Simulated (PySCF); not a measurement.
## NMR shielding calculation, with input and output: C4F6

- system: C4F6 (hexafluoro-1,3-butadiene)
- method: common gauge origin WP04/6-31++G** NMR shielding, non-relativistic, gas phase (PySCF 2.14.0)

Some settings of this run were made unusual or wrong on purpose. The geometry comes from this level: GFN2-xTB. Figures and captions count atoms from 1; the log counts them from 0 in places.

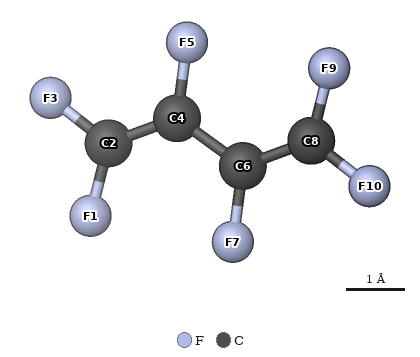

**Figure 1.** The structure (ball-and-stick view, seen at a tilt; atoms are numbered from 1 in the order of the input). Bond lengths as drawn: C–C 1.34 to 1.45 Å and C–F 1.31 to 1.34 Å.

Input file:
```
{"job": {"kind": "nmr", "xc": "WP04", "basis": "6-31++G**", "pop": false, "scf": {"damp": 0.9, "max_cycle": 71}, "gauge": [10, 10, 10]}, "charge": 0, "multiplicity": 1}
F      2.252460    -0.247006    -1.210107
C      1.855285    -0.160098     0.040060
F      2.874673    -0.216159     0.871120
C      0.579818    -0.031302     0.433999
F      0.327031     0.045623     1.748185
C     -0.578377     0.033351    -0.440384
F     -0.326407    -0.040705    -1.754782
C     -1.853359     0.160643    -0.044409
F     -2.247516     0.245456     1.206856
F     -2.874725     0.214850    -0.873066
```

The first line tells a small driver script what to run in PySCF; the rest is the geometry in Å.

Run as:
```bash
OMP_NUM_THREADS=1 python <driver script> task.json out
```

Output:
```
damping 0.90 in the first 6 cycles
final grid: 114456 points
cycle   1  E = -764.5239793116  dE =  1.974e+00  |g| = 1.428e+00  |ddm| = 4.841e+00
cycle   2  E = -764.6628895371  dE = -1.389e-01  |g| = 1.081e+00  |ddm| = 2.492e-01
cycle   3  E = -764.7426574456  dE = -7.977e-02  |g| = 8.144e-01  |ddm| = 1.946e-01
cycle   4  E = -764.7877013727  dE = -4.504e-02  |g| = 6.128e-01  |ddm| = 1.498e-01
cycle   5  E = -764.8128855684  dE = -2.518e-02  |g| = 4.619e-01  |ddm| = 1.144e-01
cycle   6  E = -764.7597932177  dE =  5.309e-02  |g| = 7.351e-01  |ddm| = 9.363e-01
cycle   7  E = -764.6171589420  dE =  1.426e-01  |g| = 1.181e+00  |ddm| = 1.517e+00
cycle   8  E = -764.8452399011  dE = -2.281e-01  |g| = 4.501e-02  |ddm| = 9.328e-01
cycle   9  E = -764.8455135382  dE = -2.736e-04  |g| = 2.941e-02  |ddm| = 7.775e-02
cycle  10  E = -764.8457315068  dE = -2.180e-04  |g| = 2.968e-03  |ddm| = 3.458e-02
cycle  11  E = -764.8457326980  dE = -1.191e-06  |g| = 1.763e-03  |ddm| = 4.271e-03
cycle  12  E = -764.8457332045  dE = -5.065e-07  |g| = 9.447e-05  |ddm| = 1.520e-03
cycle  13  E = -764.8457332053  dE = -7.665e-10  |g| = 7.781e-05  |ddm| = 2.115e-04
cycle  14  E = -764.8457332063  dE = -9.595e-10  |g| = 8.186e-06  |ddm| = 6.357e-05
converged SCF energy = -764.8457332063

GIAO shielding tensors (ppm)
atom      isotropic    diamagn.    paramagn.     s11        s22        s33       span
  0 F       86.493     297.210    -210.717   -402.434    -86.114    748.026   1150.460
  1 C      145.689     727.745    -582.056     17.894    176.461    242.711    224.817
  2 F      779.439    1454.371    -674.933    175.698   1023.020   1139.598    963.900
  3 C      116.505     652.036    -535.531    -20.454    134.196    235.775    256.229
  4 F      746.259    1318.474    -572.215    163.795    911.142   1163.840   1000.045
  5 C      223.012     511.709    -288.697     74.744    246.624    347.668    272.924
  6 F        7.119    -133.410     140.530   -437.786   -178.824    637.968   1075.754
  7 C      141.525     345.284    -203.758     20.672    171.134    232.771    212.099
  8 F      449.545     770.637    -321.092   -192.382    554.316    986.703   1179.085
  9 F     -343.540    -514.885     171.345   -783.803   -676.339    429.523   1213.326
```

What the run reported:

```json
{"quantity": "outcome", "value": "converged"}
{"quantity": "total energy", "value": "−764.845733 hartree"}
{"quantity": "HOMO", "value": "−8.63 eV"}
{"quantity": "LUMO", "value": "−3.79 eV"}
{"quantity": "dipole moment", "value": "0.00 D"}
{"quantity": "isotropic shielding, F", "value": "−343.5 to 779.4 ppm"}
{"quantity": "isotropic shielding, C", "value": "116.5 to 223.0 ppm"}
{"quantity": "hardware", "value": "1 CPU thread, shared host"}
{"quantity": "wall time", "value": "20 s"}
{"quantity": "peak memory", "value": "1.1 GiB"}
```

What went wrong:

Some settings of this run were drawn to be unusual or wrong; see gauge = [10, 10, 10]. It converged; results that depend on the unusual settings are not reference values.

Hardware: one thread of Arm Neoverse V1. The machine was shared with other jobs.
